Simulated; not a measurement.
Run report: C₂H₆Zn (charge +1), geometry relaxation

- system: C₂H₆Zn, charge +1, multiplicity 2
- method: HF/STO-3G, UHF

The geometry was optimised with HF/STO-3G. Figures and captions count atoms from 1; the log counts them from 0 in places.

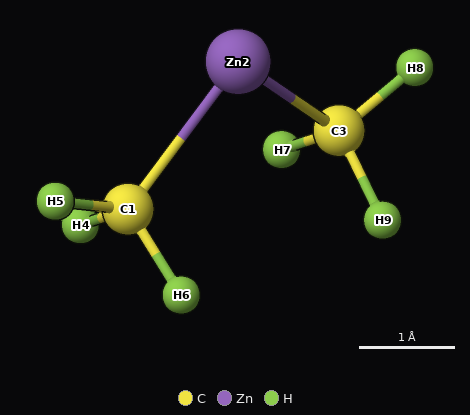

The starting structure (ball-and-stick view, seen at a tilt; atoms are numbered from 1 in the order of the input). Sticks mark near contacts. Bond lengths as drawn: C–H 1.08 Å and C–Zn 1.94 Å.

Input:
```yaml
crystal:
  periodic: [false, false, false]
  atoms:
    - {symbol: C, position_ang: [-0.639248, 0.949348, -0.808203]}
    - {symbol: Zn, position_ang: [1.178355, 0.290587, -0.663634]}
    - {symbol: C, position_ang: [0.729776, -0.941780, 0.764155]}
    - {symbol: H, position_ang: [-1.333745, 0.152499, -1.044403]}
    - {symbol: H, position_ang: [-0.749339, 1.705780, -1.572807]}
    - {symbol: H, position_ang: [-0.979186, 1.384820, 0.123437]}
    - {symbol: H, position_ang: [-0.026044, -1.652480, 0.453086]}
    - {symbol: H, position_ang: [1.582250, -1.511910, 1.106442]}
    - {symbol: H, position_ang: [0.325681, -0.423063, 1.624827]}
basis:
  gaussian:
    orbitals: STO-3G
relax: {}
magnetization:
  spin_polarized: true
  initial_magnetization: 1
total_charge: 1
hamiltonian:
  xc: hf
```

Hardware: 1 thread of Intel Xeon @ 2.50GHz (Skylake/Cascade Lake), 32 GiB of memory available, shared host.

Run as:
```bash
dft run run.yaml --threads 1 --pin off --max-ram 3480MiB --events-out events.jsonl --progress --plain --runs-dir runs
```

What the program printed:
```
The last accepted step is kept in runs//last_step.txt (removed where the run ends without a failure and the disk answers)
Functional definition: HF
  name "HF"
  exchange = exact_x
  correlation = 0
395 factors; integrals over basis functions are off by at most 2.1e-4 eV
mean field evaluation 1: about -49536.1838 eV, gradient 3.4e2 eV
mean field evaluation 2: about -49536.4481 eV, gradient 3.4e2 eV
mean field evaluation 4: about -48541.6607 eV, gradient 2.5e2 eV
mean field evaluation 8: about -49945.1140 eV, gradient 4.3e0 eV
mean field evaluation 16: about -49948.4951 eV, gradient 8.7e-1 eV
mean field evaluation 32: about -49948.5852 eV, gradient 5.6e-4 eV
mean field evaluation 64: about -49948.5227 eV, gradient 6.5e-1 eV
mean field evaluation 96: about -49948.5483 eV, gradient 3.5e-1 eV
mean field evaluation 128: about -49948.5485 eV, gradient 4.7e-2 eV
mean field evaluation 160: about -49948.5476 eV, gradient 4.8e-2 eV
mean field evaluation 192: about -49938.1056 eV, gradient 5.3e0 eV
mean field evaluation 224: about -49937.3825 eV, gradient 9.9e0 eV
mean field evaluation 256: about -49923.0777 eV, gradient 1.7e1 eV
mean field evaluation 288: about -49905.2521 eV, gradient 5.3e1 eV
mean field evaluation 320: about -49922.5291 eV, gradient 2.0e1 eV
mean field evaluation 352: about -49946.5773 eV, gradient 3.8e0 eV
mean field evaluation 384: about -49885.2117 eV, gradient 1.2e2 eV
mean field evaluation 416: about -49870.7450 eV, gradient 1.4e2 eV
mean field -49948.58517855 eV, -1835.5766489448 hartree, gradient 8.9e-9 eV, S^2 1.744422; 3 other end points of the search recorded, 0 dependent functions left out
the calculation of the forces begins
reference -49948.58517855 eV, -1835.5766489448 hartree; 24, 23 occupied and 10, 11 virtual orbitals, 395 factors
relax step   1: F+E_penalty+E_count = -49948.58517855 eV  Δ(F+E_penalty+E_count) = +0.000e0 eV  max|allowed force component| = 1.641e0 eV/Å  Δτ_max = 0.0000 Å  (1184 SCF iters, accepted)
these checks for a lower state are left out or cut short: starts, cluster_reference, orbital_swaps, neighbouring_geometries, increment
395 factors; integrals over basis functions are off by at most 2.7e-4 eV
mean field evaluation 448: about -49948.9107 eV, gradient 5.0e-4 eV
mean field evaluation 480: about -49947.2838 eV, gradient 2.0e-1 eV
mean field -49948.91151043 eV, -1835.5886414201 hartree, gradient 7.9e-9 eV, S^2 1.738770; 1 other end points of the search recorded, 0 dependent functions left out
[... from here on the field's lines of each further geometry are left out, up to the last ...]
relax step   2: F+E_penalty+E_count = -49948.91151043 eV  Δ(F+E_penalty+E_count) = -3.263e-1 eV  max|allowed force component| = 1.026e0 eV/Å  Δτ_max = 0.1948 Å  (409 SCF iters, accepted)
relax step   3: F+E_penalty+E_count = -49948.93906939 eV  Δ(F+E_penalty+E_count) = -2.756e-2 eV  max|allowed force component| = 6.104e-1 eV/Å  Δτ_max = 0.0307 Å  (336 SCF iters, accepted)
relax step   4: F+E_penalty+E_count = -49949.08147581 eV  Δ(F+E_penalty+E_count) = -1.424e-1 eV  max|allowed force component| = 3.208e-1 eV/Å  Δτ_max = 0.1348 Å  (410 SCF iters, accepted)
relax step   5: F+E_penalty+E_count = -49949.11509785 eV  Δ(F+E_penalty+E_count) = -3.362e-2 eV  max|allowed force component| = 1.311e-1 eV/Å  Δτ_max = 0.1243 Å  (463 SCF iters, accepted)
relax step   6: F+E_penalty+E_count = -49949.11341234 eV  Δ(F+E_penalty+E_count) = +1.686e-3 eV  max|allowed force component| = 4.325e-1 eV/Å  Δτ_max = 0.0482 Å  (469 SCF iters, rejected (line search))
relax step   7: F+E_penalty+E_count = -49949.12007499 eV  Δ(F+E_penalty+E_count) = -4.977e-3 eV  max|allowed force component| = 2.312e-2 eV/Å  Δτ_max = 0.0238 Å  (332 SCF iters, accepted)
relax step   8: F+E_penalty+E_count = -49949.12038439 eV  Δ(F+E_penalty+E_count) = -3.094e-4 eV  max|allowed force component| = 6.774e-3 eV/Å  Δτ_max = 0.0102 Å  (499 SCF iters, accepted)
relax step   9: F+E_penalty+E_count = -49949.12135523 eV  Δ(F+E_penalty+E_count) = -9.708e-4 eV  max|allowed force component| = 2.312e-1 eV/Å  Δτ_max = 0.0000 Å  (1546 SCF iters, accepted)
relax step  10: F+E_penalty+E_count = -49949.12751402 eV  Δ(F+E_penalty+E_count) = -6.159e-3 eV  max|allowed force component| = 8.204e-2 eV/Å  Δτ_max = 0.0420 Å  (372 SCF iters, accepted)
relax step  11: F+E_penalty+E_count = -49949.12954492 eV  Δ(F+E_penalty+E_count) = -2.031e-3 eV  max|allowed force component| = 6.868e-2 eV/Å  Δτ_max = 0.0167 Å  (181 SCF iters, accepted)
relax step  12: F+E_penalty+E_count = -49949.13025468 eV  Δ(F+E_penalty+E_count) = -7.098e-4 eV  max|allowed force component| = 1.313e-2 eV/Å  Δτ_max = 0.0107 Å  (173 SCF iters, accepted)
the calculation of the forces begins
reference -49949.13027148 eV, -1835.5966807403 hartree; 24, 23 occupied and 10, 11 virtual orbitals, 395 factors
relax step  13: F+E_penalty+E_count = -49949.13027148 eV  Δ(F+E_penalty+E_count) = -1.680e-5 eV  max|allowed force component| = 1.384e-3 eV/Å  Δτ_max = 0.0016 Å  (163 SCF iters, accepted)
395 factors; integrals over basis functions are off by at most 2.8e-4 eV
mean field evaluation 1440: about -49946.8616 eV, gradient 5.7e0 eV
mean field evaluation 1472: about -49949.1205 eV, gradient 3.9e-2 eV
mean field evaluation 1504: about -49949.1209 eV, gradient 3.2e-2 eV
mean field evaluation 1536: about -49949.1086 eV, gradient 5.0e-2 eV
mean field evaluation 1568: about -49949.1301 eV, gradient 1.4e-1 eV
mean field evaluation 1600: about -49921.5630 eV, gradient 3.5e1 eV
mean field evaluation 1632: about -49946.8488 eV, gradient 1.9e-1 eV
mean field evaluation 1664: about -49900.3399 eV, gradient 9.7e1 eV
mean field evaluation 1696: about -49889.5270 eV, gradient 1.1e2 eV
mean field evaluation 1728: about -49926.5008 eV, gradient 5.2e1 eV
```

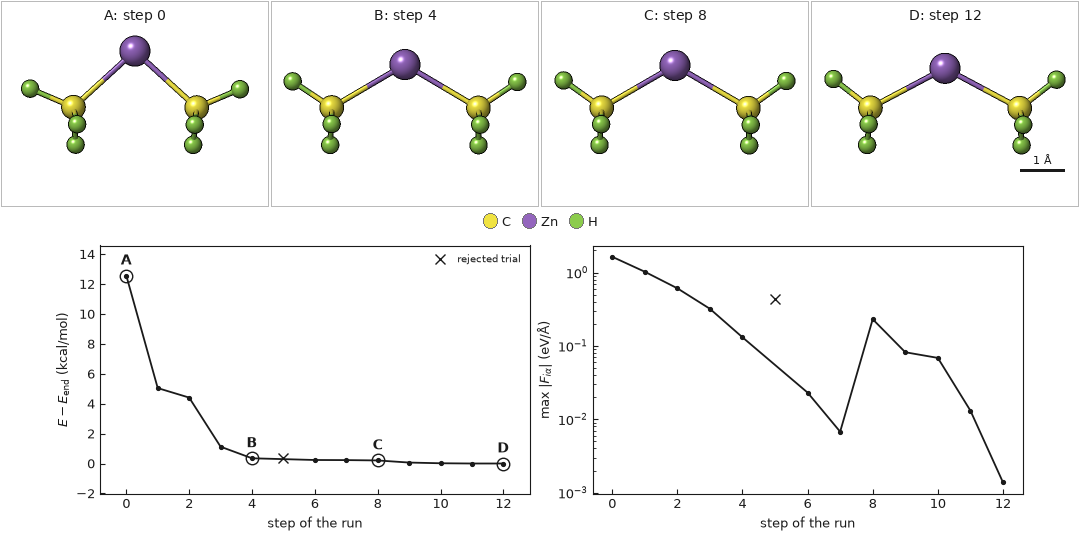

Frames of the relaxation (ball-and-stick view, seen at a tilt) above the curves, on which the letters mark them (the first geometry is step 0 here and step 1 in the log).

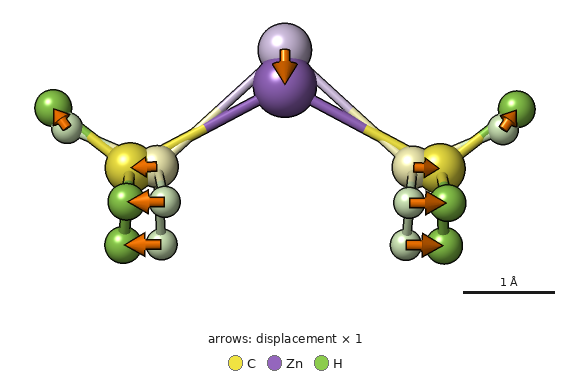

Start (faint) and end (solid) with the displacements as orange arrows, at true length (ball-and-stick view, seen at a tilt). The two geometries are laid on each other by the best rigid fit. After 12 geometry steps the energy has fallen by 12.6 kcal/mol. The largest force component goes from 1.6 to 0.0014 eV/Å. The line search rejected the trial step at point 5 (counted from 0) and went back. The largest moves after the best rigid fit, 0.42 Å, are those of H4, H6, H7 and H9. Largest moves by element: H 0.42 Å, Zn 0.41 Å, C 0.30 Å. Distances before and after: C1–Zn2 1.939 → 1.947 Å. Among the angles that change: C1–Zn2–C3 93.1° → 122.3°, Zn2–C1–H4 111.6° → 109.3°. (Atoms are counted from 1 in the order of the input.)

```
mean field -49949.13027148 eV, -1835.5966807403 hartree, gradient 3.8e-6 eV, S^2 1.702222; 5 other end points of the search recorded, 0 dependent functions left out
the calculation of the forces begins
reference -49949.13027148 eV, -1835.5966807403 hartree; 24, 23 occupied and 10, 11 virtual orbitals, 395 factors
Total energy: -49949.13027148 eV, -1835.5966807403 hartree
Atom 0 at    -0.796199     1.146304    -0.967006 Å, force     0.000286     0.000562    -0.000512 eV/Å
Atom 1 at     0.831740     0.202636    -0.467701 Å, force     0.001385    -0.000032    -0.000450 eV/Å
Atom 2 at     0.862072    -1.144932     0.936990 Å, force    -0.000546    -0.000216     0.000218 eV/Å
Atom 3 at    -1.545860     0.426542    -1.285460 Å, force    -0.000095     0.000558     0.000339 eV/Å
Atom 4 at    -0.629858     1.856545    -1.766921 Å, force    -0.000372    -0.000702     0.000886 eV/Å
Atom 5 at    -1.184540     1.676167    -0.101017 Å, force    -0.000399    -0.000366    -0.000520 eV/Å
Atom 6 at     0.172855    -1.945768     0.681784 Å, force     0.000226     0.000100     0.000566 eV/Å
Atom 7 at     1.849309    -1.564901     1.081707 Å, force    -0.000522     0.000574    -0.000411 eV/Å
Atom 8 at     0.528980    -0.698793     1.870523 Å, force     0.000037    -0.000478    -0.000118 eV/Å
Dipole moment:     0.097435     0.024680    -0.055207 e Å
```

Trajectory as extended XYZ (Å, eV, eV/Å), 13 frames, from step=1 to step=13:
```
9
Properties=species:S:1:pos:R:3:forces:R:3 step=1 energy=-49948.58518
C    -0.6392    0.9493   -0.8082   -0.4248   1.5814  -1.5309
Zn    1.1784    0.2906   -0.6636   -1.5108  -0.3828   0.8549
C     0.7298   -0.9418    0.7642    1.6413  -1.2731   0.8423
H    -1.3337    0.1525   -1.0444    0.2757  -0.3956  -0.0592
H    -0.7493    1.7058   -1.5728   -0.2568   0.1024  -0.0298
H    -0.9792    1.3848    0.1234    0.3809  -0.0187   0.2962
H    -0.0260   -1.6525    0.4531   -0.0801   0.0960  -0.4677
H     1.5822   -1.5119    1.1064   -0.0522  -0.1805   0.2052
H     0.3257   -0.4231    1.6248    0.0267   0.4709  -0.1109
9
Properties=species:S:1:pos:R:3:forces:R:3 step=2 energy=-49948.91151
C    -0.7152    1.0811   -0.9236   -0.0231  -0.8262   0.8720
Zn    1.0210    0.2507   -0.5746    0.7014   0.1830  -0.3905
C     0.8386   -1.0652    0.8609   -1.0263   0.5585  -0.2806
H    -1.3558    0.2234   -1.1286   -0.2987   0.3355  -0.1077
H    -0.8446    1.8366   -1.6813    0.4038   0.0769  -0.2039
H    -0.9970    1.4715    0.0543   -0.3311   0.1821  -0.2483
H     0.0544   -1.7233    0.4868    0.1198  -0.2425   0.3726
H     1.6765   -1.6429    1.2156    0.3740   0.1190  -0.2377
H     0.4106   -0.4781    1.6735    0.0801  -0.3862   0.2241
9
Properties=species:S:1:pos:R:3:forces:R:3 step=3 energy=-49948.93907
C    -0.7034    1.0604   -0.9042   -0.4167   0.1511  -0.0266
Zn    1.0335    0.2524   -0.5787    0.6104   0.2032  -0.3834
C     0.8217   -1.0467    0.8458   -0.1031  -0.2735   0.2977
H    -1.3568    0.2169   -1.1294   -0.1971   0.2573   0.1076
H    -0.8447    1.8239   -1.6729    0.5584  -0.3877   0.2426
H    -0.9927    1.4813    0.0596   -0.2687  -0.0594  -0.1914
H     0.0562   -1.7284    0.4744   -0.0109  -0.0383   0.3655
H     1.6642   -1.6358    1.2138   -0.0768   0.4885  -0.4843
H     0.4105   -0.4700    1.6744   -0.0955  -0.3413   0.0723
9
Properties=species:S:1:pos:R:3:forces:R:3 step=4 energy=-49949.08148
C    -0.7404    1.0895   -0.9242   -0.1857   0.1762  -0.1445
Zn    0.9862    0.2424   -0.5544   -0.1208  -0.0330   0.0665
C     0.8318   -1.0821    0.8795    0.0680  -0.2121   0.1962
H    -1.4492    0.2994   -1.1786    0.0983   0.1712  -0.0270
H    -0.7349    1.8382   -1.7186    0.1026  -0.3208   0.3074
H    -1.0856    1.5508    0.0024    0.0392   0.0021  -0.1794
H     0.0860   -1.8174    0.5713    0.1853   0.0639   0.0659
H     1.7565   -1.5972    1.1463   -0.3192   0.2678  -0.1861
H     0.4381   -0.5698    1.7592    0.1325  -0.1153  -0.0990
9
Properties=species:S:1:pos:R:3:forces:R:3 step=5 energy=-49949.11510
C    -0.7765    1.1275   -0.9534   -0.1076  -0.0266   0.0588
Zn    0.9079    0.2232   -0.5091   -0.0327  -0.0085   0.0172
C     0.8529   -1.1238    0.9173   -0.1139  -0.0271   0.0612
H    -1.5112    0.3794   -1.2474    0.0535   0.0455   0.0382
H    -0.6853    1.8555   -1.7515    0.1311  -0.0771   0.0421
H    -1.1486    1.6324   -0.0633    0.0235  -0.0515  -0.0525
H     0.1409   -1.8998    0.6405    0.0387   0.0670   0.0222
H     1.8114   -1.5889    1.1180   -0.0029   0.1098  -0.1133
H     0.4970   -0.6517    1.8318    0.0102  -0.0314  -0.0739
9
Properties=species:S:1:pos:R:3:forces:R:3 step=6 energy=-49949.11341 accepted=F
C    -0.7857    1.1214   -0.9442    0.4325   0.0276  -0.1535
Zn    0.8987    0.2194   -0.5058   -0.2175  -0.0555   0.1192
C     0.8386   -1.1235    0.9211    0.3475   0.1649  -0.2729
H    -1.5180    0.3831   -1.2477   -0.1188  -0.0878  -0.0540
H    -0.6419    1.8374   -1.7434   -0.1582   0.0333   0.0123
H    -1.1551    1.6327   -0.0635   -0.0698   0.0864   0.1090
H     0.1399   -1.9046    0.6475   -0.0939  -0.1288  -0.0226
H     1.8180   -1.5559    1.0835   -0.0780  -0.0872   0.1141
H     0.4941   -0.6562    1.8355   -0.0438   0.0471   0.1484
9
Properties=species:S:1:pos:R:3:forces:R:3 step=7 energy=-49949.12007
C    -0.7792    1.1245   -0.9493    0.0211   0.0050  -0.0109
Zn    0.8982    0.2203   -0.5043   -0.0231  -0.0058   0.0126
C     0.8470   -1.1228    0.9180    0.0196   0.0056  -0.0121
H    -1.5147    0.3819   -1.2485   -0.0046   0.0092   0.0080
H    -0.6638    1.8466   -1.7481    0.0156  -0.0200   0.0168
H    -1.1523    1.6342   -0.0645   -0.0085  -0.0075  -0.0068
H     0.1413   -1.9031    0.6442   -0.0008   0.0039   0.0129
H     1.8150   -1.5729    1.1007   -0.0136   0.0209  -0.0174
H     0.4969   -0.6550    1.8346   -0.0057  -0.0114  -0.0031
9
Properties=species:S:1:pos:R:3:forces:R:3 step=8 energy=-49949.12038
C    -0.7813    1.1265   -0.9509   -0.0059   0.0014   0.0008
Zn    0.8896    0.2175   -0.5001    0.0068   0.0010  -0.0044
C     0.8481   -1.1251    0.9200   -0.0030  -0.0031   0.0044
H    -1.5202    0.3889   -1.2533    0.0009   0.0017  -0.0011
H    -0.6556    1.8465   -1.7495    0.0001  -0.0027   0.0032
H    -1.1577    1.6392   -0.0694    0.0006   0.0003  -0.0017
H     0.1454   -1.9095    0.6509    0.0022   0.0001   0.0004
H     1.8200   -1.5687    1.0955   -0.0033   0.0022  -0.0009
H     0.5002   -0.6616    1.8396    0.0016  -0.0008  -0.0008
9
Properties=species:S:1:pos:R:3:forces:R:3 step=9 energy=-49949.12136
C    -0.7813    1.1265   -0.9509    0.0657   0.0548  -0.0761
Zn    0.8896    0.2175   -0.5001   -0.2312  -0.0511   0.1180
C     0.8481   -1.1251    0.9200    0.1649   0.0016  -0.0508
H    -1.5202    0.3889   -1.2533    0.0217  -0.0181  -0.0001
H    -0.6556    1.8465   -1.7495   -0.0114   0.0091  -0.0059
H    -1.1577    1.6392   -0.0694    0.0213  -0.0037   0.0113
H     0.1454   -1.9095    0.6509   -0.0024   0.0148  -0.0169
H     1.8200   -1.5687    1.0955   -0.0264  -0.0224   0.0316
H     0.5002   -0.6616    1.8396   -0.0021   0.0150  -0.0111
9
Properties=species:S:1:pos:R:3:forces:R:3 step=10 energy=-49949.12751
C    -0.7924    1.1430   -0.9646    0.0806  -0.0664   0.0465
Zn    0.8534    0.2092   -0.4805   -0.0034  -0.0231   0.0265
C     0.8636   -1.1403    0.9317   -0.0820   0.0778  -0.0561
H    -1.5329    0.4091   -1.2719   -0.0280   0.0255  -0.0043
H    -0.6510    1.8592   -1.7644    0.0294  -0.0195   0.0114
H    -1.1712    1.6611   -0.0872   -0.0304   0.0104  -0.0174
H     0.1627   -1.9270    0.6647    0.0006  -0.0242   0.0250
H     1.8380   -1.5799    1.1011    0.0325   0.0432  -0.0552
H     0.5182   -0.6805    1.8540    0.0008  -0.0237   0.0235
9
Properties=species:S:1:pos:R:3:forces:R:3 step=11 energy=-49949.12955
C    -0.7922    1.1438   -0.9654   -0.0621   0.0462  -0.0310
Zn    0.8396    0.2050   -0.4721    0.0388   0.0053  -0.0168
C     0.8627   -1.1411    0.9328   -0.0062  -0.0649   0.0687
H    -1.5403    0.4192   -1.2790    0.0164   0.0192   0.0057
H    -0.6397    1.8583   -1.7665    0.0235  -0.0608   0.0572
H    -1.1788    1.6694   -0.0953    0.0080  -0.0104  -0.0216
H     0.1684   -1.9376    0.6748    0.0178   0.0162   0.0048
H     1.8449   -1.5718    1.0904   -0.0463   0.0583  -0.0473
H     0.5239   -0.6914    1.8633    0.0102  -0.0091  -0.0196
9
Properties=species:S:1:pos:R:3:forces:R:3 step=12 energy=-49949.13025
C    -0.7958    1.1458   -0.9666   -0.0130   0.0051  -0.0015
Zn    0.8331    0.2031   -0.4685   -0.0007  -0.0017   0.0020
C     0.8620   -1.1444    0.9364   -0.0087  -0.0099   0.0126
H    -1.5454    0.4254   -1.2848    0.0093   0.0096   0.0073
H    -0.6308    1.8563   -1.7667    0.0007  -0.0034   0.0034
H    -1.1838    1.6758   -0.1001    0.0036  -0.0098  -0.0110
H     0.1723   -1.9450    0.6806    0.0072   0.0120   0.0044
H     1.8486   -1.5655    1.0826   -0.0003   0.0041  -0.0041
H     0.5283   -0.6977    1.8699    0.0020  -0.0061  -0.0131
9
Properties=species:S:1:pos:R:3:forces:R:3 step=13 energy=-49949.13027
C    -0.7962    1.1463   -0.9670    0.0003   0.0006  -0.0005
Zn    0.8317    0.2026   -0.4677    0.0014   0.0000  -0.0004
C     0.8621   -1.1449    0.9370   -0.0005  -0.0002   0.0002
H    -1.5459    0.4265   -1.2855   -0.0001   0.0006   0.0003
H    -0.6299    1.8565   -1.7669   -0.0004  -0.0007   0.0009
H    -1.1845    1.6762   -0.1010   -0.0004  -0.0004  -0.0005
H     0.1729   -1.9458    0.6818    0.0002   0.0001   0.0006
H     1.8493   -1.5649    1.0817   -0.0005   0.0006  -0.0004
H     0.5290   -0.6988    1.8705    0.0000  -0.0005  -0.0001
```

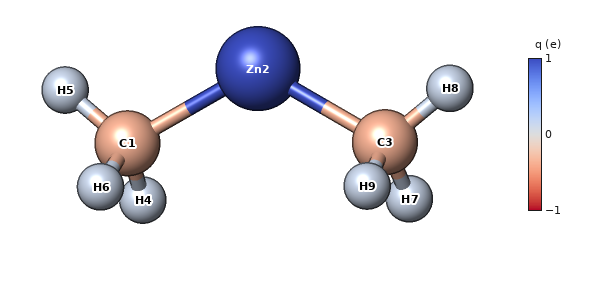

Mulliken charges, as the colour of each atom (ball-and-stick view, seen at a tilt; atoms are numbered from 1 in the order of the input). By element: C −0.36, Zn +0.99 and H +0.12 e.

Key numbers:

```json
{"quantity": "outcome", "value": "converged"}
{"quantity": "total energy", "value": "−1835.596681 hartree"}
{"quantity": "basis functions", "value": "34"}
{"quantity": "largest force", "value": "0.001 eV/Å"}
{"quantity": "⟨S²⟩", "value": "1.702"}
{"quantity": "SCF solution under orbital rotations", "value": "stable"}
{"quantity": "wall time", "value": "56 s"}
{"quantity": "peak memory", "value": "0.13 GiB"}
```

Notes:

⟨S²⟩ is 1.70 against 0.75 for a pure state: the solution is spin-contaminated.
